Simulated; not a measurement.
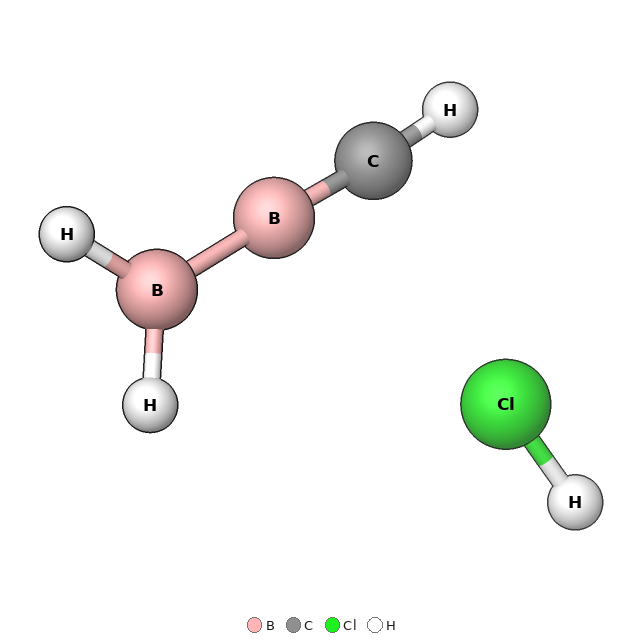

State: charge −1, singlet. The computed structure is the end point of a PBE-D4/def2-SVPD optimisation. No frequency run is at hand to confirm it as a minimum. Properties computed with RKS PBE-D4/def2-SVPD.

Computed properties:

The species is CH4B2Cl(-).
- dispersion correction: −14.5 kJ/mol

Cost: the run behind this (8 atoms in its input) needed 60 s (wall time) on 2 threads of Arm Neoverse V2. The host was shared with other jobs. The program was a development build.
